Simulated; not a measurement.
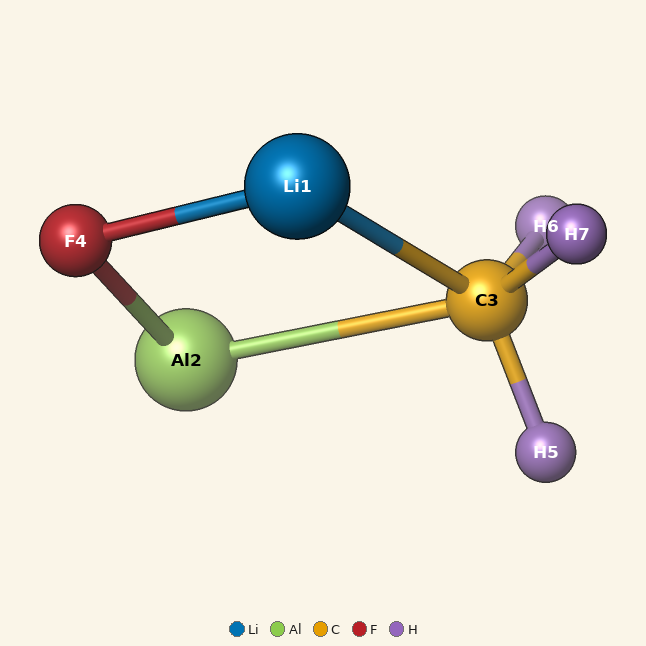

Depth is shown by fading: the farther an atom, the more it takes the colour of the background. The geometry was computed by an optimisation with PBE-D4/def2-SVP. No frequency run is at hand to confirm it as a minimum.

### How is the 4-membered ring Li1–C3–Al2–F4 puckered?

It is planar. The Cremer–Pople amplitude Q is 0.00 Å.

### Give the torsion angles round the ring, beginning with the bond from its second to its third atom.

0°, 0°, 0°, 0°.

Timing: the calculation behind this (7 atoms in its input) took 27 s on 2 threads of Arm Neoverse V2. The host was shared with other jobs. The program was a development build.
